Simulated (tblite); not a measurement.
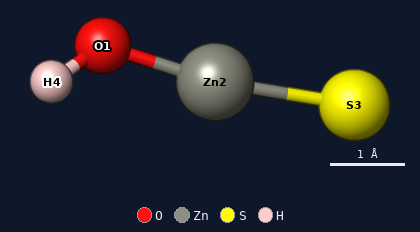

*The structure as given in the input (ball-and-stick view, seen at a tilt; atoms are numbered from 1 in the order of the input). Sticks mark near contacts.*

Bond lengths as drawn: H–O 0.98 Å, O–Zn 1.62 Å and S–Zn 1.96 Å.

## ZnHSO: geometry relaxation

System: ZnHSO, multiplicity 2.
Method: GFN2-xTB geometry optimisation, gas phase (tblite 0.8.0).

**The input**
```
{"job": {"kind": "relax", "xc": "GFN2-xTB", "basis": "xTB"}, "charge": 0, "multiplicity": 2}
O     -1.150766    -0.537107    -0.071033
Zn     0.380684    -0.177325    -0.443711
S      2.101575     0.469573    -1.125884
H     -1.427957    -1.186885     0.611161
```

The first line tells a small driver script what to run in tblite; the rest is the geometry in Å.

Machine: 1 CPU thread, shared host.

Command:
```bash
OMP_NUM_THREADS=1 python <driver script> task.json out
```

**Output**
```
step      E/eV     max force
  0    -226.23406    3.961
  1    -226.49709    1.989
  2    -226.62588    1.003
  3    -226.71593    0.454
  4    -226.73219    0.302
  5    -226.73521    0.205
  6    -226.73748    0.184
  7    -226.74057    0.234
  8    -226.74356    0.238
  9    -226.74687    0.297
 10    -226.75052    0.260
 11    -226.75324    0.168
 12    -226.75441    0.153
 13    -226.75549    0.168
 14    -226.75754    0.198
 15    -226.76138    0.248
 16    -226.76739    0.320
 17    -226.77573    0.316
 18    -226.78695    0.153
 19    -226.78922    0.341
 20    -226.78885    0.164
 21    -226.79039    0.052
 22    -226.79055    0.064
 23    -226.79069    0.031
 24    -226.79070    0.005
```

**Trajectory as extended XYZ (Å, eV, eV/Å), 25 frames, from step=0 to step=24**
```
4
Properties=species:S:1:pos:R:3:forces:R:3 step=0 energy=-226.23406
O    -1.1508   -0.5371   -0.0710   -1.7040  -1.1910   1.2450
Zn    0.3807   -0.1773   -0.4437   -1.8710  -0.9800   1.0400
S     2.1016    0.4696   -1.1259    3.4340   1.3590  -1.4320
H    -1.4280   -1.1869    0.6112    0.1410   0.8120  -0.8520
4
Properties=species:S:1:pos:R:3:forces:R:3 step=1 energy=-226.49709
O    -1.1751   -0.5541   -0.0533   -1.0910   0.2380  -0.2550
Zn    0.3540   -0.1913   -0.4289   -0.1350  -0.3200   0.3450
S     2.1506    0.4890   -1.1463    1.7020   0.7080  -0.7460
H    -1.4259   -1.1753    0.5990   -0.4760  -0.6250   0.6570
4
Properties=species:S:1:pos:R:3:forces:R:3 step=2 energy=-226.62588
O    -1.2046   -0.5539   -0.0536   -1.0030   0.0070  -0.0120
Zn    0.3437   -0.2019   -0.4175    0.5350  -0.0410   0.0500
S     2.1997    0.5091   -1.1676    0.8090   0.3680  -0.3870
H    -1.4353   -1.1850    0.6092   -0.3420  -0.3330   0.3500
4
Properties=species:S:1:pos:R:3:forces:R:3 step=3 energy=-226.71593
O    -1.2564   -0.5579   -0.0497   -0.3270   0.0820  -0.0890
Zn    0.3477   -0.2122   -0.4064    0.4340   0.0390  -0.0390
S     2.2622    0.5356   -1.1955    0.1810   0.1200  -0.1260
H    -1.4500   -1.1973    0.6221   -0.2880  -0.2420   0.2540
4
Properties=species:S:1:pos:R:3:forces:R:3 step=4 energy=-226.73219
O    -1.2816   -0.5588   -0.0489   -0.0690  -0.0760   0.0790
Zn    0.3544   -0.2163   -0.4019    0.2940   0.0470  -0.0490
S     2.2912    0.5487   -1.2093   -0.0130   0.0400  -0.0420
H    -1.4605   -1.2053    0.6305   -0.2120  -0.0110   0.0120
4
Properties=species:S:1:pos:R:3:forces:R:3 step=5 energy=-226.73521
O    -1.2902   -0.5607   -0.0469    0.0740  -0.0390   0.0400
Zn    0.3604   -0.2171   -0.4010    0.1820   0.0290  -0.0310
S     2.3004    0.5535   -1.2144   -0.0520   0.0240  -0.0250
H    -1.4671   -1.2075    0.6328   -0.2040  -0.0150   0.0160
4
Properties=species:S:1:pos:R:3:forces:R:3 step=6 energy=-226.73748
O    -1.2933   -0.5627   -0.0449    0.1630  -0.0250   0.0260
Zn    0.3676   -0.2169   -0.4012    0.0730   0.0000  -0.0010
S     2.3046    0.5568   -1.2179   -0.0510   0.0240  -0.0250
H    -1.4754   -1.2090    0.6344   -0.1840   0.0000   0.0000
4
Properties=species:S:1:pos:R:3:forces:R:3 step=7 energy=-226.74057
O    -1.2914   -0.5660   -0.0415    0.2330  -0.0170   0.0180
Zn    0.3794   -0.2162   -0.4019   -0.0730  -0.0520   0.0540
S     2.3060    0.5608   -1.2219   -0.0190   0.0380  -0.0400
H    -1.4905   -1.2104    0.6359   -0.1410   0.0310  -0.0320
4
Properties=species:S:1:pos:R:3:forces:R:3 step=8 energy=-226.74356
O    -1.2830   -0.5697   -0.0376    0.2350  -0.0250   0.0270
Zn    0.3909   -0.2158   -0.4023   -0.1790  -0.1030   0.1070
S     2.3042    0.5644   -1.2257    0.0270   0.0580  -0.0610
H    -1.5086   -1.2106    0.6362   -0.0830   0.0700  -0.0730
4
Properties=species:S:1:pos:R:3:forces:R:3 step=9 energy=-226.74687
O    -1.2686   -0.5742   -0.0329    0.1690  -0.0430   0.0450
Zn    0.4011   -0.2170   -0.4011   -0.2160  -0.1410   0.1470
S     2.3009    0.5688   -1.2304    0.0620   0.0750  -0.0790
H    -1.5299   -1.2094    0.6349   -0.0160   0.1080  -0.1130
4
Properties=species:S:1:pos:R:3:forces:R:3 step=10 energy=-226.75052
O    -1.2503   -0.5795   -0.0273    0.0470  -0.0510   0.0530
Zn    0.4081   -0.2210   -0.3970   -0.1490  -0.1470   0.1550
S     2.2982    0.5748   -1.2367    0.0570   0.0750  -0.0790
H    -1.5525   -1.2061    0.6315    0.0450   0.1230  -0.1290
4
Properties=species:S:1:pos:R:3:forces:R:3 step=11 energy=-226.75324
O    -1.2367   -0.5838   -0.0229   -0.0480  -0.0050   0.0040
Zn    0.4098   -0.2271   -0.3906   -0.0030  -0.1160   0.1220
S     2.2983    0.5810   -1.2431    0.0030   0.0520  -0.0550
H    -1.5679   -1.2019    0.6271    0.0480   0.0680  -0.0700
4
Properties=species:S:1:pos:R:3:forces:R:3 step=12 energy=-226.75441
O    -1.2328   -0.5856   -0.0210   -0.0630   0.0440  -0.0470
Zn    0.4108   -0.2324   -0.3850    0.0850  -0.0870   0.0920
S     2.3005    0.5858   -1.2481   -0.0500   0.0290  -0.0300
H    -1.5750   -1.1995    0.6247    0.0280   0.0150  -0.0140
4
Properties=species:S:1:pos:R:3:forces:R:3 step=13 energy=-226.75549
O    -1.2306   -0.5867   -0.0199   -0.0650   0.0630  -0.0680
Zn    0.4143   -0.2390   -0.3780    0.1390  -0.0650   0.0690
S     2.3025    0.5914   -1.2541   -0.0980   0.0070  -0.0070
H    -1.5827   -1.1974    0.6225    0.0240  -0.0050   0.0060
4
Properties=species:S:1:pos:R:3:forces:R:3 step=14 energy=-226.75754
O    -1.2283   -0.5871   -0.0198   -0.0460   0.0910  -0.0970
Zn    0.4228   -0.2525   -0.3638    0.1910  -0.0360   0.0380
S     2.3030    0.6010   -1.2641   -0.1590  -0.0240   0.0260
H    -1.5940   -1.1932    0.6182    0.0140  -0.0310   0.0340
4
Properties=species:S:1:pos:R:3:forces:R:3 step=15 energy=-226.76138
O    -1.2227   -0.5856   -0.0217   -0.0200   0.0960  -0.1030
Zn    0.4418   -0.2793   -0.3356    0.2340   0.0060  -0.0060
S     2.2967    0.6173   -1.2812   -0.2280  -0.0670   0.0710
H    -1.6123   -1.1841    0.6090    0.0140  -0.0360   0.0390
4
Properties=species:S:1:pos:R:3:forces:R:3 step=16 energy=-226.76739
O    -1.2130   -0.5799   -0.0283    0.0400   0.0970  -0.1030
Zn    0.4730   -0.3214   -0.2914    0.2360   0.0570  -0.0600
S     2.2758    0.6378   -1.3026   -0.2760  -0.1110   0.1170
H    -1.6323   -1.1682    0.5928    0.0010  -0.0420   0.0450
4
Properties=species:S:1:pos:R:3:forces:R:3 step=17 energy=-226.77573
O    -1.1974   -0.5702   -0.0392    0.0840   0.0560  -0.0600
Zn    0.5090   -0.3666   -0.2439    0.1760   0.0880  -0.0930
S     2.2373    0.6534   -1.3190   -0.2570  -0.1270   0.1340
H    -1.6454   -1.1484    0.5726   -0.0030  -0.0180   0.0190
4
Properties=species:S:1:pos:R:3:forces:R:3 step=18 energy=-226.78695
O    -1.1729   -0.5554   -0.0554    0.1120   0.0140  -0.0140
Zn    0.5469   -0.4099   -0.1985    0.0450   0.0610  -0.0640
S     2.1738    0.6577   -1.3233   -0.1190  -0.0670   0.0700
H    -1.6442   -1.1242    0.5478   -0.0380  -0.0080   0.0080
4
Properties=species:S:1:pos:R:3:forces:R:3 step=19 energy=-226.78922
O    -1.1456   -0.5515   -0.0597   -0.1700  -0.2020   0.2150
Zn    0.5691   -0.4286   -0.1790    0.0080   0.0030  -0.0030
S     2.1355    0.6589   -1.3245   -0.0090  -0.0020   0.0020
H    -1.6554   -1.1105    0.5338    0.1710   0.2020  -0.2150
4
Properties=species:S:1:pos:R:3:forces:R:3 step=20 energy=-226.78885
O    -1.1494   -0.5482   -0.0632    0.0890   0.0600  -0.0630
Zn    0.5641   -0.4258   -0.1820   -0.0400  -0.0370   0.0390
S     2.1252    0.6506   -1.3158    0.0710   0.0530  -0.0560
H    -1.6364   -1.1084    0.5315   -0.1210  -0.0760   0.0800
4
Properties=species:S:1:pos:R:3:forces:R:3 step=21 energy=-226.79039
O    -1.1465   -0.5507   -0.0607    0.0090  -0.0350   0.0380
Zn    0.5704   -0.4331   -0.1743   -0.0020   0.0090  -0.0090
S     2.1300    0.6589   -1.3245   -0.0060  -0.0030   0.0020
H    -1.6504   -1.1069    0.5299   -0.0010   0.0280  -0.0310
4
Properties=species:S:1:pos:R:3:forces:R:3 step=22 energy=-226.79055
O    -1.1427   -0.5517   -0.0596   -0.0180  -0.0420   0.0450
Zn    0.5729   -0.4350   -0.1723    0.0040   0.0060  -0.0060
S     2.1272    0.6599   -1.3255   -0.0030  -0.0010   0.0010
H    -1.6539   -1.1050    0.5280    0.0170   0.0370  -0.0410
4
Properties=species:S:1:pos:R:3:forces:R:3 step=23 energy=-226.79069
O    -1.1372   -0.5534   -0.0578   -0.0170  -0.0170   0.0190
Zn    0.5774   -0.4387   -0.1684    0.0070   0.0030  -0.0020
S     2.1224    0.6618   -1.3275   -0.0020  -0.0010   0.0010
H    -1.6590   -1.1015    0.5243    0.0120   0.0160  -0.0170
4
Properties=species:S:1:pos:R:3:forces:R:3 step=24 energy=-226.79070
O    -1.1366   -0.5539   -0.0573   -0.0040  -0.0020   0.0020
Zn    0.5781   -0.4390   -0.1680    0.0030   0.0010   0.0000
S     2.1218    0.6621   -1.3278    0.0000   0.0000   0.0000
H    -1.6597   -1.1009    0.5237    0.0010   0.0010  -0.0020
```

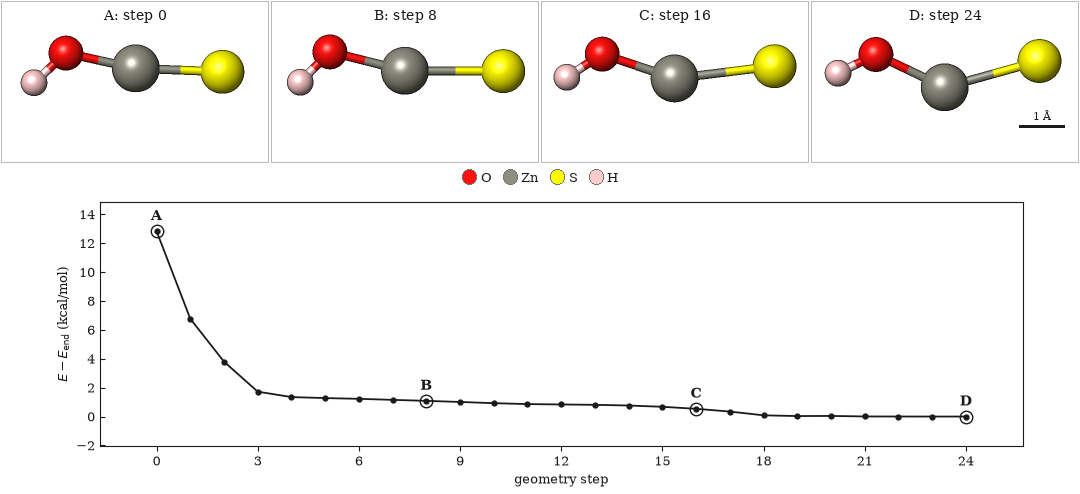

*Frames of the relaxation (ball-and-stick view, seen on its broad side) above the curves, on which the letters mark them (steps are counted from 0).*

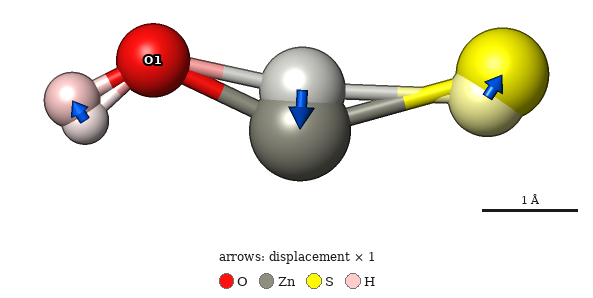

*Start (faint) and end (solid) with the displacements as blue arrows, at true length (ball-and-stick view, seen on its broad side). The two geometries are laid on each other by the best rigid fit.*

Over 24 geometry steps the energy falls by 12.8 kcal/mol. The largest force component goes from 3.4 to 0.004 eV/Å. The atom that moves furthest after the best rigid fit is Zn2 (0.43 Å). Largest moves by element: Zn 0.43 Å, S 0.29 Å, H 0.25 Å, O 0.03 Å. Among the contacts that change: Zn2–S3 1.961 → 2.223 Å, O1–Zn2 1.617 → 1.722 Å, O1–H4 0.982 → 0.954 Å. Among the angles that change: O1–Zn2–S3 170.0° → 139.3°, Zn2–O1–H4 125.1° → 128.6°. (Atoms are counted from 1 in the order of the input.)

**Results in brief**

| quantity | value |
| --- | --- |
| outcome | converged |
| total energy | −226.7907 eV |
| peak memory | 0.17 GiB |

Timing: the GFN2-xTB geometry optimisation behind this (4 atoms in its input) took 0.12 s of wall time on one thread of Arm Neoverse V2. The machine was shared, so the time is rough.
